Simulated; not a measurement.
## AlN (P6_3mc):Mg_Al-H (0), local modes and isotope shifts

Aim: the vibrational modes that Mg_Al-H brings to AlN (P6_3mc) at charge 0. Model: a cell of 96 host atoms with 1 Mg put on a site of the host and 1 H added, relaxed beforehand.

Method: plane-wave PAW DFT, LDA; finite-displacement force constants among the atoms nearest to a defect, the others at rest.

**1. The starting structure**

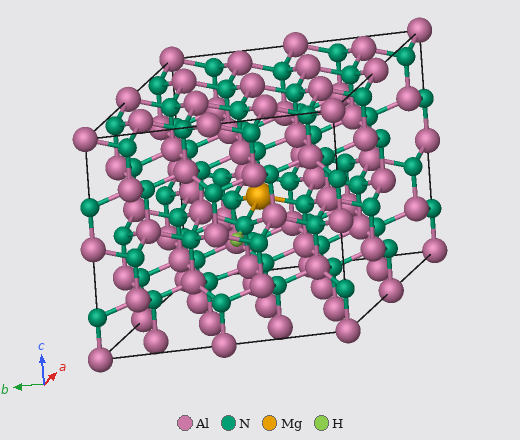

The cell as given, from a free direction (aluminium pink, nitrogen teal, magnesium orange, hydrogen green). Some periodic images of atoms are drawn too.

The cell holds 97 atoms: 47 Al, 48 N, 1 Mg and 1 H. Cell: a = 10.700 Å, b = 10.700 Å, c = 9.887 Å, α = 90.0°, β = 90.0°, γ = 120.0°. It derives from AlN (space group P6_3mc). Nearest the centre at fractional (0.667, 0.667, 0.499): Mg77 at 0.04 Å, N83 at 1.99 Å, N92 at 1.99 Å, N84 at 1.99 Å, N82 at 2.15 Å, Al86 at 3.04 Å, Al87 at 3.04 Å, N80 at 3.06 Å.

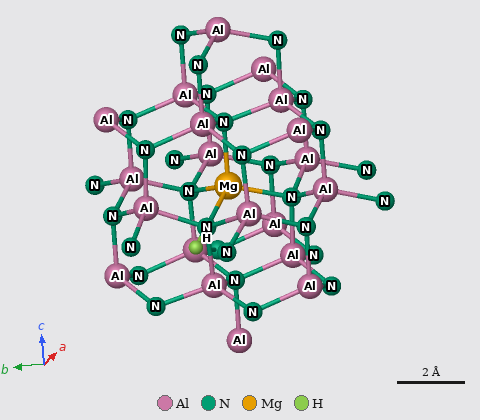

The atoms within 5 Å of the centre.

The cell's shortest repeat is 9.9 Å.

**2. Vibrational modes, charge 0**

Forces under small displacements give the force constants. A mode that lives on the defect needs only the atoms around it, at up to six displacements each.

The 4 atoms nearest to the defect's light atom are displaced in turn, the others stay at rest.

Input file phon.q0/input.yaml:

```yaml
crystal:
  lattice:
    - [9.26631342, 5.34990855, 0.0]
    - [-9.26631342, 5.34990855, 0.0]
    - [0.0, 0.0, 9.8865429]
  atoms:
    - { symbol: Al, position: [0.00033617388, 0.16699854066, 0.24870733036] }
    - { symbol: Al, position: [0.16679998175, -5.006291e-05, 0.24851482819] }
    - { symbol: Al, position: [0.3337328509, 0.33274772524, 0.24811542267] }
    - { symbol: Al, position: [-9.712409e-05, 0.33406744833, 0.49881212155] }
    - { symbol: Al, position: [0.16620673807, 0.16482631724, 0.49823869118] }
    - { symbol: Al, position: [0.33283520839, -7.309742e-05, 0.49881107765] }
    - { symbol: "N", position: [8.07178e-06, 0.33326731242, 0.18913659085] }
    - { symbol: "N", position: [0.16669878292, 0.16659928106, 0.18968932301] }
    - { symbol: "N", position: [0.33374213029, 0.00073167174, 0.1891361265] }
    - { symbol: "N", position: [0.00267965568, 0.17023079941, 0.43957196592] }
    - { symbol: "N", position: [0.16804076856, 3.399348e-05, 0.43930370161] }
    - { symbol: "N", position: [0.33368626441, 0.33136100611, 0.43969342683] }
    - { symbol: Al, position: [0.00066059171, 0.16732042579, 0.74843856129] }
    - { symbol: Al, position: [0.16622720122, -0.00021476951, 0.74819418469] }
    - { symbol: Al, position: [0.33384433873, 0.33202588279, 0.74967724444] }
    - { symbol: Al, position: [-0.0003503546, 0.3331748697, 0.99831573976] }
    - { symbol: Al, position: [0.16664094495, 0.16646326865, 0.99869927434] }
    - { symbol: Al, position: [0.33347457265, 0.00082336007, 0.99831530589] }
    - { symbol: "N", position: [0.00050030587, 0.33418165709, 0.6896713712] }
    - { symbol: "N", position: [0.16698850137, 0.16687642322, 0.68920994193] }
    - { symbol: "N", position: [0.33331982424, -0.00018163185, 0.68967025733] }
    - { symbol: "N", position: [0.00088984591, 0.16755314994, 0.93923571408] }
    - { symbol: "N", position: [0.16723602195, 0.000609752, 0.93903077333] }
    - { symbol: "N", position: [0.33336939447, 0.33288063469, 0.93971939738] }
    - { symbol: Al, position: [9.831524e-05, 0.66700050684, 0.24838115275] }
    - { symbol: Al, position: [0.16565097464, 0.49898660126, 0.24741437576] }
    - { symbol: Al, position: [0.33366644237, 0.8350122746, 0.24741481562] }
    - { symbol: Al, position: [-0.00082591542, 0.8343413499, 0.4976135785] }
    - { symbol: Al, position: [0.16486695944, 0.66699716099, 0.49960757306] }
    - { symbol: Al, position: [0.32554095919, 0.4884383203, 0.50480609934] }
    - { symbol: "N", position: [0.00166279509, 0.83365383077, 0.18817393816] }
    - { symbol: "N", position: [0.16760673013, 0.6670011097, 0.19019280646] }
    - { symbol: "N", position: [0.33248345203, 0.49877329474, 0.18848293906] }
    - { symbol: "N", position: [-0.00020615895, 0.66699924555, 0.43941813214] }
    - { symbol: "N", position: [0.1675261805, 0.50082614575, 0.43983314558] }
    - { symbol: "N", position: [0.33370217454, 0.83316691863, 0.43983342824] }
    - { symbol: Al, position: [-0.00078386353, 0.66699942254, 0.74803227869] }
    - { symbol: Al, position: [0.16580530078, 0.50035096788, 0.74975523572] }
    - { symbol: Al, position: [0.33245375103, 0.83364853336, 0.74975540509] }
    - { symbol: Al, position: [0.00078421125, 0.83383159206, 0.99794699787] }
    - { symbol: Al, position: [0.16647176216, 0.6669997743, 0.99890751755] }
    - { symbol: Al, position: [0.33180439528, 0.49847799936, 0.99789567906] }
    - { symbol: "N", position: [-0.00017069246, 0.83366077492, 0.68925846736] }
    - { symbol: "N", position: [0.16674022122, 0.66700013207, 0.6899717621] }
    - { symbol: "N", position: [0.33317876481, 0.49964166386, 0.69237833024] }
    - { symbol: "N", position: [0.00045590659, 0.66699918234, 0.93896085399] }
    - { symbol: "N", position: [0.16624304185, 0.50027376966, 0.94003673861] }
    - { symbol: "N", position: [0.33296955709, 0.83372589507, 0.94003628938] }
    - { symbol: Al, position: [0.50033713942, 0.16700078825, 0.24870735035] }
    - { symbol: Al, position: [0.66798632948, 0.0012538261, 0.24811486776] }
    - { symbol: Al, position: [0.83384885667, 0.33404989842, 0.24851557828] }
    - { symbol: Al, position: [0.50140512473, 0.33144368384, 0.49821701838] }
    - { symbol: Al, position: [0.66837950405, 0.16917319404, 0.49823926817] }
    - { symbol: Al, position: [0.83696105897, 0.00255338193, 0.49821853676] }
    - { symbol: "N", position: [0.49931670191, 0.33247978658, 0.18837904536] }
    - { symbol: "N", position: [0.6670985731, 0.16740086722, 0.18968968134] }
    - { symbol: "N", position: [0.83383693746, 0.0015205736, 0.1883786683] }
    - { symbol: "N", position: [0.49944790348, 0.16376669311, 0.43957197443] }
    - { symbol: "N", position: [0.66932625605, 0.00264057433, 0.43969313838] }
    - { symbol: "N", position: [0.83500340627, 0.33396437576, 0.43930424778] }
    - { symbol: Al, position: [0.50033980626, 0.16667980271, 0.74843800281] }
    - { symbol: Al, position: [0.66882025605, 0.00197608113, 0.74968103687] }
    - { symbol: Al, position: [0.83344142399, 0.33421538693, 0.74819466597] }
    - { symbol: Al, position: [0.50035989041, 0.33305779086, 0.99825679711] }
    - { symbol: Al, position: [0.66717628164, 0.16753596815, 0.9987002588] }
    - { symbol: Al, position: [0.83430258283, 0.00094234117, 0.99825675211] }
    - { symbol: "N", position: [0.49983924533, 0.33265816704, 0.6896593856] }
    - { symbol: "N", position: [0.66711168115, 0.16712340668, 0.68921071709] }
    - { symbol: "N", position: [0.83418008719, 0.00134169762, 0.6896611274] }
    - { symbol: "N", position: [0.50033625225, 0.16644694234, 0.93923580528] }
    - { symbol: "N", position: [0.66748781586, 0.00111929058, 0.93972204746] }
    - { symbol: "N", position: [0.83362499176, 0.33338969871, 0.93903157746] }
    - { symbol: Al, position: [0.50229923899, 0.66699978922, 0.23401397571] }
    - { symbol: Al, position: [0.66734992187, 0.49804179015, 0.24839327064] }
    - { symbol: Al, position: [0.83630914656, 0.83595867165, 0.24839127073] }
    - { symbol: Al, position: [0.50411041546, 0.84556504821, 0.50481355641] }
    - { symbol: Mg, position: [0.66480158061, 0.66699775794, 0.49506101811] }
    - { symbol: Al, position: [0.83183049172, 0.49965820877, 0.49761209156] }
    - { symbol: "N", position: [0.50071118845, 0.83522717979, 0.18848345484] }
    - { symbol: "N", position: [0.66928014444, 0.6669993176, 0.18924482098] }
    - { symbol: "N", position: [0.83500805411, 0.50034690921, 0.18817586453] }
    - { symbol: "N", position: [0.47659498566, 0.66699918062, 0.42965319154] }
    - { symbol: "N", position: [0.66503333509, 0.4894764506, 0.43514286253] }
    - { symbol: "N", position: [0.84255727345, 0.8445203667, 0.43514316655] }
    - { symbol: Al, position: [0.50044480704, 0.66699922774, 0.75285894169] }
    - { symbol: Al, position: [0.66627820909, 0.50100667486, 0.74832051982] }
    - { symbol: Al, position: [0.83227140128, 0.83299215039, 0.74832034091] }
    - { symbol: Al, position: [0.5003261801, 0.83551993167, 0.99789514098] }
    - { symbol: Al, position: [0.66863752882, 0.66699965095, 0.99589068776] }
    - { symbol: Al, position: [0.83395195052, 0.50016719348, 0.9979487784] }
    - { symbol: "N", position: [0.50053856411, 0.83436090772, 0.69238255072] }
    - { symbol: "N", position: [0.66434561838, 0.66699936246, 0.69977961591] }
    - { symbol: "N", position: [0.83316696373, 0.50033912501, 0.6892573288] }
    - { symbol: "N", position: [0.498855382, 0.66699992209, 0.94416858662] }
    - { symbol: "N", position: [0.66692864003, 0.49894416789, 0.94019086193] }
    - { symbol: "N", position: [0.83498390984, 0.83505541146, 0.94019070953] }
    - { symbol: H, position: [0.38295028932, 0.66702167224, 0.39905547402] }
  host:
    repeats: [2, 2, 2]
    atoms:
      - { symbol: Al, position: [0.0, 0.33333333, 0.49700755] }
      - { symbol: Al, position: [0.33333333, 0.0, 0.49700755] }
      # ... 10 more atoms of the perfect host
basis:
  ecutwfc: 420
  xc_grid: 2
hamiltonian:
  xc: lda
kpoints:
  mp_grid: { grid: [1, 1, 1] }
scf:
  occupations: { method: fermi_dirac, width: 0.01 }
  max_iter: 80
output: {}
checkpoint:
  read: "../q0.relax_smeared.run"
  write: "../phon.q0.run"
  compress: false
  write_wavefunctions: false
  write_every: 100000
phonons:
  supercell: [1, 1, 1]
  displaced_sites: [29, 75, 81, 96]
```

On the command line:

```sh
$ dft run input.yaml --threads 4 --pin off --max-ram 8478MiB --backend cpu --events-out ev --progress --plain --runs-dir out
```

Numbers of over 12 decimals in the logs are rounded to 6 here.

Output:

```text
[... repeated set-up lines and file paths are left out, and long positions are rounded to six places ...]
Engine: dft, x86_64-unknown-linux-gnu
Pseudopotentials: kind: paw
Pseudopotential: Al, paw, valence charge 3, recommended cutoff 420 eV (normal), Al.paw
Pseudopotential: N, paw, valence charge 5, recommended cutoff 420 eV (normal), N.paw
Pseudopotential: Mg, paw, valence charge 10, recommended cutoff 420 eV (normal), Mg.paw
Pseudopotential: H, paw, valence charge 1, recommended cutoff 420 eV (normal), H.paw
Functional definition: SPW92
  exchange = slater_x
  correlation = pw_c
Crystal: 97 atoms, lattice volume = 980.230 Å³
Basis set: ecut = 420 eV, 19239 PW (Γ), exchange–correlation on 144×144×144 points (8 copies of the dense FFT grid, shifted against one another)
Bands: 293, of which v1, the nominal top of the filled ones, is band 196 counted from 1 (195 counted from 0)
Symmetry: 1 space group operations
k-points: 1
Non-local potential: Al, projectors of the file, l = 0: 2, l = 1: 2, l = 2: 1
Non-local potential: N, projectors of the file, l = 0: 2, l = 1: 2, l = 2: 1
Non-local potential: Mg, projectors of the file, l = 0: 3, l = 1: 2, l = 2: 1
Non-local potential: H, projectors of the file, l = 0: 2, l = 1: 1
PAW form: soft (Blöchl's): semilocal exchange-correlation on the pseudo side does not see the compensation charge
PAW frozen core: Al, regenerated for the run's functional, and the local potential with it (the file was generated under x = pbe(κ = 0.804, μ = 0.219515), c = pbe(β = 0.066725))
PAW frozen core: N, regenerated for the run's functional, and the local potential with it (the file was generated under x = pbe(κ = 0.804, μ = 0.219515), c = pbe(β = 0.066725))
PAW frozen core: Mg, regenerated for the run's functional, and the local potential with it (the file was generated under x = pbe(κ = 0.804, μ = 0.219515), c = pbe(β = 0.066725))
PAW one-centre angular grid: Al, 110 points (default); XC on 64 Gauss nodes
PAW one-centre angular grid: N, 110 points (default); XC on 64 Gauss nodes
PAW one-centre angular grid: Mg, 110 points (default); XC on 64 Gauss nodes
PAW one-centre angular grid: H, 110 points (default); XC on 64 Gauss nodes
Initial density: read from a saved state, or passed on in memory by an earlier SCF of this step, an earlier step, the calling program or the single point that the run made first
Initial wavefunctions: those read from a saved state, or passed on in memory by an earlier step or the calling program
Functional: x = slater, c = lda
iter 1 solved again at ethr=3.83e-12 eV; its pass at ethr=3.10e-3 eV (dr2=1.50e-8 eV) is discarded
SCF iter   1: F=—  HF=-44114.802902 eV  |F-HF|=—  |Δ(HF+E_count)|=         —  Δρ=1.17e-6  dr2=1.46e-8  ethr=3.83e-12  ⟨swp⟩=2.0  Hψ=814  notcnv=0
preconditioner: auto → Resta (q_TF=auto, 2.342 Å⁻¹)  ε∞=4.1  [insulator: Δε(μ)=4.314 eV  Ē_g=13.176 eV  σ=0.010 eV  W_gap=1.00  n_scr=210 (ndim 8)  ℏωp=23.2 eV  f_vac=0.000  D(μ)=0.00/eV (n_scr^D=0)  ε∞_Penn≈4.1]
SCF iter   2: F=—  HF=-44114.802902 eV  |F-HF|=—  |Δ(HF+E_count)|=   3.22e-9  Δρ=4.26e-7  dr2=2.00e-9  ethr=3.72e-12  ⟨swp⟩=2.0  Hψ=485  notcnv=0
SCF iter   3: F=—  HF=-44114.802902 eV  |F-HF|=—  |Δ(HF+E_count)|=  2.69e-10  Δρ=2.37e-7  dr2=6.69e-10  ethr=1.00e-12  ⟨swp⟩=1.0  Hψ=293  notcnv=0
SCF iter   4: F=-44114.802902 eV  HF=-44114.802902 eV  |F-HF|=1.46e-11  |Δ(HF+E_count)|=  1.24e-10  Δρ=6.24e-8  dr2=3.83e-11  ethr=1.00e-12  ⟨swp⟩=3.0  Hψ=982  notcnv=0
SCF 1 converged in 4 iterations: F = -44114.802902 eV  dr2 = 3.83e-11
[...]
SCF 2 converged in 8 iterations: F = -44114.802827 eV  dr2 = 1.95e-12
[...]
SCF 3 converged in 4 iterations: F = -44114.802822 eV  dr2 = 1.09e-12
[...]
SCF 4 converged in 8 iterations: F = -44114.802845 eV  dr2 = 1.92e-12
[...]
SCF 5 converged in 4 iterations: F = -44114.802839 eV  dr2 = 1.11e-12
[...]
SCF 6 converged in 8 iterations: F = -44114.802831 eV  dr2 = 2.87e-12
[...]
SCF 7 converged in 4 iterations: F = -44114.802831 eV  dr2 = 1.12e-12
[...]
SCF 8 converged in 8 iterations: F = -44114.802830 eV  dr2 = 9.42e-13
[...]
SCF 9 converged in 4 iterations: F = -44114.802827 eV  dr2 = 2.06e-12
[...]
SCF 10 converged in 8 iterations: F = -44114.802871 eV  dr2 = 9.21e-13
[...]
SCF 11 converged in 4 iterations: F = -44114.802870 eV  dr2 = 1.00e-12
[...]
SCF 12 converged in 8 iterations: F = -44114.802884 eV  dr2 = 4.93e-13
[...]
SCF 13 converged in 4 iterations: F = -44114.802880 eV  dr2 = 7.56e-13
[...]
SCF 14 converged in 8 iterations: F = -44114.802797 eV  dr2 = 4.62e-12
[...]
SCF 21 converged in 4 iterations: F = -44114.802842 eV  dr2 = 1.33e-12
[...]
SCF 22 converged in 8 iterations: F = -44114.802822 eV  dr2 = 1.93e-12
[...]
SCF 23 converged in 4 iterations: F = -44114.802822 eV  dr2 = 1.03e-12
[...]
SCF 24 converged in 8 iterations: F = -44114.802830 eV  dr2 = 2.80e-12
[...]
SCF 25 converged in 4 iterations: F = -44114.802831 eV  dr2 = 1.13e-12
SCF converged after 4 iterations
Free energy (F): -44114.802902 eV
Harris-Foulkes:  -44114.802902 eV  (|F-HF|=1.46e-11)
Internal energy: -44114.802902 eV  (E = F + TS)
E sigma→0 (E₀):  -44114.802902 eV
Fermi energy:    9.365665 eV
--- Per-component energies (eV) ---
  E_band       = 393.186185
  E_kinetic    = 7746.862761
  E_local      = -12521.387436  (includes V_loc(G=0)·N_el)
  E_nonlocal   = 2855.359826
  E_hartree    = 4364.273239
  E_xc         = -4841.610354
  E_vxc        = -5202.417389  (∫ρ·V_xc dr)
  E_paw        = -26810.226069  (= ΣΔE_a)
  E_vpaw       = -1213.781141  (= ΣTr[D̂ρ^β])
  E_aug_tail   = 0.003163  (compensation charges beyond the density's cutoff)
  E_ewald      = -14914.689303
  E_core_change = 6.611270  (= ΣΔE_core)
  E_smearing   = -0.000000  (= −TS)
  E_closure    = -0.000000  (closes the sum)
  Σ components = -44114.802902   (vs F -44114.802902, Δ=0.00e0)
--- Forces (eV/Å), atoms counted from 1 ---
  atom   1  Al     0.00012655     0.00026390     0.00002005
  atom   2  Al    -0.00004250     0.00024644     0.00006875
  [... 71 atoms left out ...]
  atom  74  Al     0.00007721     0.00007318    -0.00003395
  atom  75  Al     0.00018639    -0.00012929     0.00032102
  [... 1 atom left out ...]
  atom  77  Mg    -0.00647483    -0.00350518    -0.00442590
  [... 2 atoms left out ...]
  atom  80  N      0.00058487     0.00049885    -0.00090589
  [... 1 atom left out ...]
  atom  82  N      0.00182104     0.00143727     0.00077697
  atom  83  N      0.00035267     0.00041327     0.00019539
  atom  84  N      0.00028211     0.00014430     0.00012571
  [... 1 atom left out ...]
  atom  86  Al    -0.00051618    -0.00023381    -0.00100320
  atom  87  Al    -0.00052110    -0.00033570    -0.00100385
  [... 4 atoms left out ...]
  atom  92  N      0.00050301     0.00037329     0.00107643
  [... 5 atoms left out ...]
  max |Σ_I F_I| component: 1.73e-6 eV/Å
--- Band table (eV) ---
  k-point 0: bands = ["-64.6729", "-32.1549", "-32.0970", "-32.0864", [... 285 left out ...] "17.5564", "17.7853", "17.8069", "17.8892"]
--- Phonons: 24 displaced members + reference (amplitude 0.0025 Å, Σ member SCF iterations 144) ---
  symmetry images taken by strict's conditions (phonons.symmetry_images: auto; settled by no image being taken that strict refuses)
  force constants formed among 4 of 97 sites (Al 29, Al 75, N 81, H 96); the other 93 at rest. The modes move the named sites alone.
  the frequencies, the zero-point energy and the sums are of the block with the acoustic sum rule laid on its rows. Row sums over every site: 1.3e-4 eV/Å² at the most
  transpose residual: 3.2e-4 eV/Å²
  largest component of a force at the reference: 1.8e-3 eV/Å on a named site, 6.5e-3 eV/Å on a site at rest
  frequencies among the named sites at Γ of the cell (cm⁻¹): 326.03 417.19 435.39 438.91 482.07 490.35 520.73 589.23 633.45 975.08 983.93 3089.93
  unstable modes among the named sites: 0
  frequencies as built, with no sum rule (cm⁻¹): 326.03 417.19 435.39 438.91 482.07 490.35 520.73 589.23 633.45 975.07 983.92 3089.93
  zero-point energy: 0.581628 eV/cell   skipped modes (ω ≤ 0): 0
  not written: the harmonic force-constant file, the file of eigenvectors (these modes' are written with the force constants), the density of states and the dispersion, which are of every site
```

Run time: 86 s. Hardware: 4 threads of Intel Xeon Platinum 8375C at 2.90GHz (Ice Lake), shared host; peak memory 1.2 GiB; 5.2 min of CPU time.

Frequencies (cm⁻¹): 326, 417, 435, 439, 482, 490, 521, 589, 633, 975, 984, 3090.

The highest modes, neighbours within 0.3 cm⁻¹ together, with the atoms that hold the largest share of the mass-weighted motion:

```csv
mode (cm⁻¹),modes,mostly on,share
3090,1,H97,0.94
984,1,H97,0.93
975,1,H97,0.96
633,1,N82,0.80
589,1,N82,0.73
521,1,N82 and 2 Al,0.95
490,1,2 Al atoms,0.82
482,1,2 Al atoms,0.98
439,1,N82 and 2 Al,0.97
435,1,2 Al atoms,0.96
417,1,2 Al atoms,0.83
326,1,2 Al atoms,0.80
```

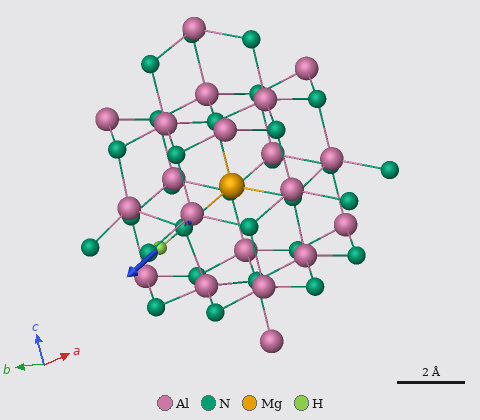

Displacements in the mode at 3090 cm⁻¹; arrows are exaggerated.

The same force constants with one atom's mass changed (harmonic; one of equivalent atoms and modes; a selection: the three modes with most weight on each atom were tried, and rows pass where the shift fits the atom's share). 0.113 u is the muon, whose zero-point motion makes the harmonic value poor.

```csv
atom,mass (u),new mass (u),mode (cm⁻¹),with the new mass (cm⁻¹),old over new
H97,1.008,0.113,3090,8953,0.345
H97,1.008,0.113,984,2849,0.345
H97,1.008,0.113,975,2866,0.340
H97,1.008,2.014,3090,2256,1.370
H97,1.008,2.014,984,726,1.354
H97,1.008,2.014,975,712,1.370
H97,1.008,3.016,3090,1901,1.625
H97,1.008,3.016,984,625,1.574
H97,1.008,3.016,975,622,1.568
N82,14.007,15.000,634,616,1.028
N82,14.007,15.000,589,575,1.025
N82,14.007,15.000,439,432,1.017
```

**3. Summary of results**

| Item | Value |
| --- | --- |
| atoms displaced | 4 |
| highest modes | 3090, 984, 975, 633 cm⁻¹ |
| highest mode lies on | H97, share 0.94 |

**Reading.** The highest mode among the displaced atoms lies at 3090 cm⁻¹, with a share of 0.94 on H97. More than 3 % above the host's highest zone-centre mode (945 cm⁻¹, from a linear-response run of the host's unit cell, which may be at another functional or a lower cutoff, so it is good to some per cent) lie 3090 cm⁻¹ (H97), 984 cm⁻¹ (H97), 975 cm⁻¹ (H97). A mode above the host's spectrum can't spread into the crystal, and holding atoms can only lower the highest mode, so that one is local unless the host has higher modes off the zone centre. In the relaxed cell the nearest neighbours of H97 are N82 at 1.05 Å, Al76 at 1.99 Å and Al30 at 1.99 Å. Deuterium moves the 3090 cm⁻¹ mode to 2256 cm⁻¹, a ratio of 1.370 against √2 = 1.414 for a hydrogen on a fixed wall. These values are harmonic: anharmonicity lowers a free stretch of hydrogen by some per cent, and for hydrogen in a short hydrogen bond or a bridge it is much larger. Limits: harmonic modes at zero temperature, the far atoms held, one cell of 97 atoms sampled at the zone centre, and LDA's own bond lengths, which move frequencies by a few per cent.

[Logs are printed without paths, hosts, clocks, repeated set-up lines and the standing remarks that a program may print on its own settings, such as how far it seeks lower states.]

[Hosts, paths, dates, database ids (printed as entryN), source tags and the programs' standing remarks are cut or masked in the printed files.]

[For some hosts the program warned that the k-mesh of the response run may be too coarse for force constants and the static dielectric constant; such warnings are not shown here.]
